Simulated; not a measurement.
# Molecular dynamics, with input and output: AlN (part 3 of 4)

The same run, continued: AlN (slab, 16 atoms in the cell); DFT PBE, scalar-relativistic, plane waves, PAW, no spin polarisation; cutoff 420 eV, 2×2×1 k-mesh, Fermi–Dirac smearing of 0.02 eV. The structure derives from an entry of the Crystallography Open Database. The input holds or restrains some coordinates. It belongs to a series of runs on one base structure; here: dynamics from the start.

Geometry of the input (Å; fractional positions):
```
6.2220  0.0000  0.0000
-3.1110  5.3884  0.0000
0.0000  0.0000  16.4055
Al 0.1667  0.3333  0.0610
Al 0.3333  0.1667  0.2176
N  0.1667  0.3333  0.1754
N  0.3333  0.1667  0.3333
Al 0.1667  0.8333  0.0610
Al 0.3333  0.6667  0.2176
N  0.1667  0.8333  0.1754
N  0.3333  0.6667  0.3333
Al 0.6667  0.3333  0.0610
Al 0.8333  0.1667  0.2176
N  0.6667  0.3333  0.1754
N  0.8333  0.1667  0.3333
Al 0.6667  0.8333  0.0610
Al 0.8333  0.6667  0.2176
N  0.6667  0.8333  0.1754
N  0.8333  0.6667  0.3333
```

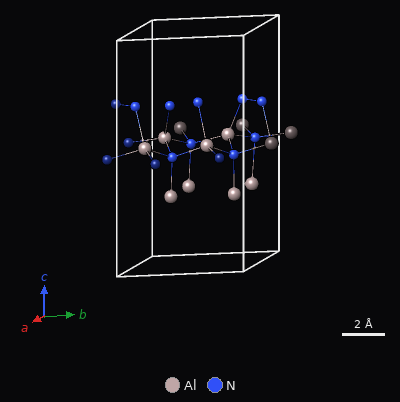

*The geometry at step 79 of the log (ball-and-stick view of the cell of the calculation, with the vacuum cut short, seen slightly off an axis; neighbours outside the cell are drawn fainter).*

**Trajectory as extended XYZ, continued**
```
16
Lattice="6.2220 0.0000 0.0000 -3.1110 5.3884 0.0000 0.0000 0.0000 16.4055" Properties=species:S:1:pos:R:3:forces:R:3 step=29 time_fs=29.0 energy=-7361.69377 temperature=573.9
Al    0.0000    1.7961    1.0000    0.0451  -0.0435  -0.1212
Al    1.5408    1.0122    3.6996    0.4071  -0.3657  -1.1103
N    -0.0133    1.8188    2.8767    0.3125   0.2718  -0.2239
N     1.4803    1.0897    5.5601    0.2332   0.9370   0.1293
Al   -1.5555    4.4903    1.0000    0.0299   0.0706  -0.2364
Al   -0.0602    3.6143    3.5071    0.8281   0.4328  -0.0592
N    -1.5751    4.5717    2.8587    0.2316   0.3701   0.5114
N    -0.0600    3.7429    5.3697    0.1969   0.1737   0.3730
Al    3.1110    1.7961    1.0000   -0.0289   0.0651  -0.1264
Al    4.6632    0.9244    3.4592   -0.2912  -0.4710   0.5555
N     3.1188    1.8381    2.8664   -0.3758  -0.2069  -0.1680
N     4.6528    0.7896    5.3444   -0.5647  -0.1048   0.2841
Al    1.5555    4.4903    1.0000   -0.0372   0.0792  -0.5501
Al    3.1509    3.6346    3.5313   -0.3858  -0.3724   0.3850
N     1.5981    4.4824    2.8337   -0.6060   0.1122   0.4336
N     3.1584    3.3696    5.4303    0.0050  -0.9483  -0.0761
16
Lattice="6.2220 0.0000 0.0000 -3.1110 5.3884 0.0000 0.0000 0.0000 16.4055" Properties=species:S:1:pos:R:3:forces:R:3 step=36 time_fs=36.0 energy=-7361.65669 temperature=580.2
Al    0.0000    1.7961    1.0000    0.0499  -0.0311   0.3560
Al    1.5556    1.0522    3.7186    0.2046  -0.6586  -1.4820
N    -0.0494    1.8106    2.9261    1.0903   0.7437  -0.8423
N     1.4696    1.1990    5.5611    0.5184   1.3401   0.3946
Al   -1.5555    4.4903    1.0000    0.0531   0.0872  -0.3267
Al   -0.0623    3.6344    3.5106    0.8553   0.1872  -0.3607
N    -1.5830    4.5434    2.8445    0.3233   0.8541   0.8816
N    -0.0732    3.7932    5.3530    0.4362   0.2446   0.6176
Al    3.1110    1.7961    1.0000   -0.0376   0.0802   0.0048
Al    4.6578    0.9014    3.4746   -0.5806   0.6814  -0.7598
N     3.1231    1.8448    2.8760   -0.6127  -0.3010  -0.5443
N     4.6253    0.7527    5.2591   -0.9267  -0.1721   2.1504
Al    1.5555    4.4903    1.0000   -0.0613   0.0589  -0.3822
Al    3.1389    3.6332    3.5238   -0.0875  -0.4265   0.6332
N     1.6424    4.5638    2.8484   -1.0814  -1.3942  -0.1123
N     3.1746    3.2513    5.4330   -0.1433  -1.2938  -0.2280
16
Lattice="6.2220 0.0000 0.0000 -3.1110 5.3884 0.0000 0.0000 0.0000 16.4055" Properties=species:S:1:pos:R:3:forces:R:3 step=43 time_fs=43.0 energy=-7362.17101 temperature=943.3
Al    0.0000    1.7961    1.0000    0.0724  -0.0262   0.5101
Al    1.5744    1.0817    3.7133   -0.0996  -0.8490  -0.9471
N    -0.0521    1.8257    2.9498    0.9347   0.6106  -0.8442
N     1.4779    1.3577    5.5734    1.2050   1.9674  -0.0823
Al   -1.5555    4.4903    1.0000    0.0261   0.0958  -0.1383
Al   -0.0494    3.6586    3.5085    0.7999   0.0686  -0.1560
N    -1.5809    4.5424    2.8591    0.0991   0.8992   0.8838
N    -0.0715    3.8538    5.3558    0.7677   0.4646   0.4918
Al    3.1110    1.7961    1.0000   -0.0434   0.1217  -0.1171
Al    4.6426    0.8897    3.4786   -0.4289   1.6369  -0.9902
N     3.1081    1.8419    2.8680   -0.3512  -0.2135  -0.6887
N     4.5653    0.7086    5.2407   -1.3030  -0.3027   2.5227
Al    1.5555    4.4903    1.0000   -0.0599   0.0471  -0.2915
Al    3.1249    3.6244    3.5271    0.1406  -0.4027   0.6787
N     1.6525    4.6011    2.8598   -1.0014  -2.3179  -0.5560
N     3.1847    3.0854    5.4283   -0.7581  -1.8000  -0.2757
16
Lattice="6.2220 0.0000 0.0000 -3.1110 5.3884 0.0000 0.0000 0.0000 16.4055" Properties=species:S:1:pos:R:3:forces:R:3 step=50 time_fs=50.0 energy=-7363.95830 temperature=2096.5
Al    0.0000    1.7961    1.0000    0.1160  -0.0290   0.4313
Al    1.5915    1.0970    3.6915   -0.5584  -0.8422  -0.0666
N    -0.0251    1.8606    2.9466    0.0823   0.0393  -0.4454
N     1.5278    1.5867    5.5823    2.2912   2.9127  -0.9567
Al   -1.5555    4.4903    1.0000   -0.0573   0.1213   0.1646
Al   -0.0223    3.6845    3.5041    0.6160   0.0462   0.3574
N    -1.5756    4.5708    2.9040   -0.2356   0.5889   0.7567
N    -0.0444    3.9314    5.3744    1.0101   0.8294   0.0662
Al    3.1110    1.7961    1.0000   -0.0149   0.1410  -0.6089
Al    4.6203    0.9040    3.4676    0.1526   0.9515   0.2399
N     3.0821    1.8322    2.8378    0.2961   0.0357  -0.3955
N     4.4612    0.6546    5.3003   -1.4437  -0.2013   0.6533
Al    1.5555    4.4903    1.0000   -0.0671   0.0469  -0.4592
Al    3.1131    3.6084    3.5420    0.2679  -0.4056   0.5107
N     1.6296    4.5662    2.8555   -0.5651  -1.3496  -0.1207
N     3.1683    2.8536    5.4148   -1.8901  -2.8853  -0.1273
16
Lattice="6.2220 0.0000 0.0000 -3.1110 5.3884 0.0000 0.0000 0.0000 16.4055" Properties=species:S:1:pos:R:3:forces:R:3 step=57 time_fs=57.0 energy=-7367.40175 temperature=3919.6
Al    0.0000    1.7961    1.0000    0.0629   0.0523   0.1492
Al    1.5988    1.0977    3.6682   -0.8898  -0.8206   0.0850
N     0.0045    1.8960    2.9302   -0.5243  -0.4667   0.4753
N     1.6575    1.9053    5.5594    5.7613   3.5038  -1.8111
Al   -1.5555    4.4903    1.0000   -0.1030   0.1453   0.3369
Al    0.0139    3.7105    3.5057   -0.0997  -0.0202   0.9485
N    -1.5781    4.6170    2.9728   -0.5094  -0.0662   0.6438
N     0.0157    4.0349    5.3950    1.3782   1.6622  -0.3484
Al    3.1110    1.7961    1.0000    0.0027   0.1287  -1.5260
Al    4.6008    0.9332    3.4599    0.6129  -0.4972   1.0411
N     3.0657    1.8240    2.7979    0.6528   0.4120   0.8696
N     4.3125    0.5940    5.3813   -1.3526  -0.8047  -0.9901
Al    1.5555    4.4903    1.0000    0.0914  -0.0030  -0.7622
Al    3.1058    3.5863    3.5644    0.2346   0.0401  -0.2025
N     1.5905    4.4895    2.8486    0.4716   0.3041   0.6140
N     3.0837    2.5336    5.3988   -5.7894  -3.5701   0.4770
16
Lattice="6.2220 0.0000 0.0000 -3.1110 5.3884 0.0000 0.0000 0.0000 16.4055" Properties=species:S:1:pos:R:3:forces:R:3 step=64 time_fs=64.0 energy=-7368.97019 temperature=3461.7
Al    0.0000    1.7961    1.0000    0.0556   0.1179  -0.1755
Al    1.5906    1.0828    3.6444   -1.2235  -1.5481  -1.9266
N     0.0164    1.9139    2.9321   -0.5594  -0.5942   1.5879
N     1.8956    2.2746    5.4953  -26.4397   1.2447   2.9277
Al   -1.5555    4.4903    1.0000   -0.1745   0.2454   0.2470
Al    0.0439    3.7340    3.5227   -1.0761   0.0975   1.3894
N    -1.5954    4.6555    3.0540   -0.4145  -0.8405   0.4865
N     0.1127    4.1839    5.4041    1.8599   3.5444  -0.3610
Al    3.1110    1.7961    1.0000    0.0037  -0.0088  -2.0559
Al    4.5933    0.9511    3.4692    0.8854  -1.5730   1.1499
N     3.0694    1.8306    2.7938    0.3393   0.6957   2.4878
N     4.1365    0.5079    5.4252   -1.6316  -3.5985  -1.5587
Al    1.5555    4.4903    1.0000    0.1449  -0.0007  -0.8363
Al    3.1039    3.5696    3.5782    0.5669   1.4095  -2.1347
N     1.5711    4.4292    2.8589    1.4598   1.3147   0.5148
N     2.8857    2.1617    5.3956   26.2038  -0.5061  -1.7421
16
Lattice="6.2220 0.0000 0.0000 -3.1110 5.3884 0.0000 0.0000 0.0000 16.4055" Properties=species:S:1:pos:R:3:forces:R:3 step=71 time_fs=71.0 energy=-7371.63828 temperature=3929.5
Al    0.0000    1.7961    1.0000    0.0053   0.1719   0.1250
Al    1.5668    1.0523    3.6021   -0.1687   1.0714   0.0523
N     0.0070    1.9114    2.9783   -0.9985  -0.3427   1.0464
N     1.7873    2.5902    5.4669    4.7254  -4.7959  -1.5113
Al   -1.5555    4.4903    1.0000   -0.1471   0.2786   0.3296
Al    0.0536    3.7540    3.5584   -0.8268  -0.6807   1.0779
N    -1.6213    4.6621    3.1377    0.3419  -1.3816   0.2392
N     0.2539    4.4236    5.4024    1.9591   5.6676  -0.0242
Al    3.1110    1.7961    1.0000   -0.0267   0.0404  -1.0090
Al    4.5997    0.9442    3.4939    0.4194  -0.6164   0.4705
N     3.0854    1.8538    2.8531    0.5047  -0.2996  -0.3174
N     3.9318    0.3234    5.4184   -2.2610  -5.8831  -0.7977
Al    1.5555    4.4903    1.0000    0.1301  -0.0609  -0.5135
Al    3.1086    3.5721    3.5635   -0.4346  -0.1024   0.0252
N     1.5953    4.4196    2.8833    0.6109   2.0605   0.1452
N     3.0264    1.8590    5.3811   -3.8333   4.8730   0.6619
16
Lattice="6.2220 0.0000 0.0000 -3.1110 5.3884 0.0000 0.0000 0.0000 16.4055" Properties=species:S:1:pos:R:3:forces:R:3 step=79 time_fs=79.0 energy=-7370.85561 temperature=2577.2
Al    0.0000    1.7961    1.0000   -0.1217   0.1665   0.4510
Al    1.5394    1.0417    3.5598    0.4838   1.5808   0.7440
N    -0.0373    1.8971    3.0610   -0.5389   0.0557   0.0735
N     1.7770    2.7564    5.3922    3.0112  -3.6103  -1.7791
Al   -1.5555    4.4903    1.0000   -0.1106   0.1969   0.3661
Al    0.0478    3.7548    3.6090    0.0769  -1.5592   0.2248
N    -1.6292    4.6201    3.2309    1.0849  -0.6284  -0.1479
N     0.3469    4.5500    5.4059   -3.5871  -7.8588   0.7714
Al    3.1110    1.7961    1.0000    0.0400   0.0929  -0.3513
Al    4.6165    0.9291    3.5250    0.1084   0.4184   0.1272
N     3.1171    1.8635    2.9020    0.0291  -0.9589  -1.8390
N     3.7802    0.2204    5.3868    4.0066   6.6018  -0.4124
Al    1.5555    4.4903    1.0000    0.1418  -0.0012  -0.1337
Al    3.1054    3.5736    3.5499   -1.0297  -0.5699   1.4820
N     1.6346    4.4867    2.9179   -0.9585   1.4277  -0.1482
N     3.0847    1.7340    5.3853   -2.6362   4.6460   0.5716
16
Lattice="6.2220 0.0000 0.0000 -3.1110 5.3884 0.0000 0.0000 0.0000 16.4055" Properties=species:S:1:pos:R:3:forces:R:3 step=86 time_fs=86.0 energy=-7370.23384 temperature=1610.8
Al    0.0000    1.7961    1.0000   -0.1979   0.1462   0.5970
Al    1.5256    1.0592    3.5393    0.4890   0.1286   0.2820
N    -0.0869    1.8878    3.1275    0.7099   0.3327  -0.4948
N     1.8748    2.7639    5.2774    2.6772  -2.9609  -0.7207
Al   -1.5555    4.4903    1.0000   -0.1091   0.1202   0.5437
Al    0.0434    3.7305    3.6509    0.3672  -0.2330   0.1411
N    -1.6030    4.5674    3.2971    0.0897   0.5558  -0.7576
N     0.2549    4.2678    5.4328    0.5604   3.3392   0.9514
Al    3.1110    1.7961    1.0000    0.0867   0.0721  -0.3419
Al    4.6314    0.9236    3.5511   -0.5775   0.1123   0.4209
N     3.1425    1.8419    2.8843   -0.5006  -0.3245  -1.0540
N     3.8299    0.4943    5.3526   -2.9259  -0.8349   0.1376
Al    1.5555    4.4903    1.0000    0.1749   0.1108   0.2223
Al    3.0860    3.5659    3.5628   -0.8156   0.0249   0.8223
N     1.6380    4.5821    2.9396   -0.5728  -0.8486  -0.7304
N     3.0465    1.7763    5.4066    0.5445   0.2592  -0.0189
16
Lattice="6.2220 0.0000 0.0000 -3.1110 5.3884 0.0000 0.0000 0.0000 16.4055" Properties=species:S:1:pos:R:3:forces:R:3 step=93 time_fs=93.0 energy=-7370.88775 temperature=1612.2
Al    0.0000    1.7961    1.0000   -0.2296   0.1424   0.5384
Al    1.5214    1.0769    3.5256    0.2687  -0.9338  -0.4396
N    -0.1090    1.8893    3.1706    1.3164   0.2336  -0.6843
N     2.0459    2.6735    5.1547    2.4847  -2.3711   0.4102
Al   -1.5555    4.4903    1.0000   -0.0778   0.0920   0.5688
Al    0.0450    3.7052    3.6902    0.1542   0.3902   0.0916
N    -1.5778    4.5377    3.3316   -0.8556   1.0754  -0.8764
N     0.1892    4.1222    5.4848    0.0180   0.8095   0.8864
Al    3.1110    1.7961    1.0000    0.0605   0.0080  -0.8072
Al    4.6352    0.9216    3.5796   -0.7303   0.5475  -0.1185
N     3.1496    1.8133    2.8374   -0.6856   0.3598   0.3931
N     3.7869    0.7071    5.3284   -3.2147   2.6595   1.0587
Al    1.5555    4.4903    1.0000    0.1392   0.1955   0.2260
Al    3.0565    3.5597    3.5864   -0.1002   0.6406  -0.5194
N     1.6229    4.6395    2.9377   -0.2505  -2.2767  -0.2365
N     3.0267    1.8282    5.4250    1.7027  -1.5725  -0.4914
16
Lattice="6.2220 0.0000 0.0000 -3.1110 5.3884 0.0000 0.0000 0.0000 16.4055" Properties=species:S:1:pos:R:3:forces:R:3 step=100 time_fs=100.0 energy=-7370.57074 temperature=972.9
Al    0.0000    1.7961    1.0000   -0.2438   0.1367   0.4526
Al    1.5219    1.0775    3.5070   -0.0496  -1.3524  -0.7257
N    -0.0903    1.8968    3.1871    0.6356  -0.2163  -0.6753
N     2.2469    2.5455    5.0541   -5.1254   5.5032  -0.8058
Al   -1.5555    4.4903    1.0000   -0.0551   0.0898   0.5852
Al    0.0485    3.6892    3.7271   -0.2819   0.7429   0.7112
N    -1.5808    4.5436    3.3343   -0.9124   0.8231  -0.8345
N     0.1332    4.0240    5.5552   -0.2352  -0.2615   0.0419
Al    3.1110    1.7961    1.0000    0.0856  -0.0291  -1.3199
Al    4.6277    0.9272    3.6021   -0.1986  -0.0416  -0.9266
N     3.1362    1.7981    2.8092   -0.1735   0.4203   1.5843
N     3.6779    0.9421    5.3373    8.6556  -9.4328   0.4637
Al    1.5555    4.4903    1.0000    0.0608   0.2118   0.1376
Al    3.0290    3.5651    3.5985    0.4203   1.1932  -1.5045
N     1.6012    4.6236    2.9298   -0.2009  -1.5918   0.5100
N     3.0589    1.8306    5.4351   -2.3814   3.8044   2.3059
16
Lattice="6.2220 0.0000 0.0000 -3.1110 5.3884 0.0000 0.0000 0.0000 16.4055" Properties=species:S:1:pos:R:3:forces:R:3 step=107 time_fs=107.0 energy=-7371.41275 temperature=1294.6
Al    0.0000    1.7961    1.0000   -0.2193   0.2002   0.5445
Al    1.5225    1.0568    3.4795    0.2233  -0.9544  -0.3267
N    -0.0550    1.8977    3.1800   -0.4211  -0.2734  -0.7116
N     2.2836    2.5785    4.9443   -3.4430   2.5295   0.6810
Al   -1.5555    4.4903    1.0000   -0.0380   0.0738   0.6342
Al    0.0469    3.6869    3.7696   -0.6517   0.6212   0.3991
N    -1.6103    4.5730    3.3107   -0.2555  -0.0212  -0.6550
N     0.0782    3.9331    5.6202    0.0795  -0.1002  -0.1766
Al    3.1110    1.7961    1.0000    0.0824  -0.0254  -1.0340
Al    4.6173    0.9321    3.6078    0.0850  -0.2725  -1.0333
N     3.1188    1.7982    2.8288    0.3408   0.3412   0.6816
N     3.7831    0.9350    5.3662    0.9239  -0.1708   1.2877
Al    1.5555    4.4903    1.0000   -0.0251   0.1410   0.2201
Al    3.0123    3.5886    3.5847    1.0642   1.1284  -1.9521
N     1.5749    4.5615    2.9371   -0.4462  -0.0759   0.4903
N     3.0592    1.8910    5.5069    2.7007  -3.1416   0.9507
16
Lattice="6.2220 0.0000 0.0000 -3.1110 5.3884 0.0000 0.0000 0.0000 16.4055" Properties=species:S:1:pos:R:3:forces:R:3 step=114 time_fs=114.0 energy=-7370.73628 temperature=626.8
Al    0.0000    1.7961    1.0000   -0.2098   0.2798   0.7150
Al    1.5265    1.0244    3.4504    0.3586   0.3720   0.3376
N    -0.0360    1.8903    3.1509   -0.9603  -0.1067  -0.7373
N     2.2139    2.6842    4.8779    2.0864  -3.5083   4.3374
Al   -1.5555    4.4903    1.0000    0.0076   0.0464   0.6645
Al    0.0352    3.6942    3.8137   -0.7095  -0.0305  -0.1437
N    -1.6439    4.5985    3.2686    0.5770  -0.7547  -0.5823
N     0.0326    3.8489    5.6728    0.5739   0.0086  -0.1556
Al    3.1110    1.7961    1.0000    0.0662   0.0161  -0.4917
Al    4.6094    0.9320    3.5961    0.2316  -0.3032  -0.7412
N     3.1139    1.8081    2.8659    0.5694   0.0994  -0.7074
N     3.9457    0.8707    5.4248   -3.5440   4.1379   0.5647
Al    1.5555    4.4903    1.0000   -0.1518   0.0421   0.4143
Al    3.0144    3.6268    3.5421    1.1633   0.2187  -1.2286
N     1.5373    4.5041    2.9565   -0.6349   1.2039  -0.2720
N     3.0970    1.9026    5.5977    0.5762  -1.7216  -1.9736
16
Lattice="6.2220 0.0000 0.0000 -3.1110 5.3884 0.0000 0.0000 0.0000 16.4055" Properties=species:S:1:pos:R:3:forces:R:3 step=121 time_fs=121.0 energy=-7371.12222 temperature=751.0
Al    0.0000    1.7961    1.0000   -0.2357   0.2994   0.6720
Al    1.5353    1.0011    3.4290    0.0030   1.2577   0.3285
N    -0.0471    1.8799    3.1027   -0.5257  -0.0817  -0.3380
N     2.2093    2.6808    4.9446    3.0853  -3.2957   3.2350
Al   -1.5555    4.4903    1.0000    0.0637   0.0386   0.5261
Al    0.0130    3.7002    3.8512   -0.7358  -0.6089  -0.2492
N    -1.6560    4.5993    3.2126    1.1108  -0.7168  -0.4221
N     0.0082    3.7734    5.7143    0.3439  -0.0193  -0.3484
Al    3.1110    1.7961    1.0000    0.1120  -0.0031  -0.4720
Al    4.6063    0.9270    3.5732    0.4213  -0.2744  -0.5365
N     3.1262    1.8207    2.8805    0.2721   0.0166  -0.6320
N     3.9879    0.9356    5.4956   -2.3216   2.6958  -0.0559
Al    1.5555    4.4903    1.0000   -0.2905   0.0265   0.3157
Al    3.0333    3.6637    3.4848   -0.1422  -1.0928   0.1240
N     1.4858    4.4881    2.9680   -0.0318   1.3081  -0.1383
N     3.1527    1.8573    5.6223   -1.1289   0.4499  -2.0089
```

Run time: the PBE dynamics run behind this (16 atoms in its input) took 17 min of wall time on one thread of Arm Neoverse V2, with a peak memory of 0.74 GiB. Command: `dft run input.yaml --threads 1 --pin off --max-ram 3072MiB --backend cpu --events-out ev --progress --plain --runs-dir out`. The host was shared with other jobs. The program was a development build.
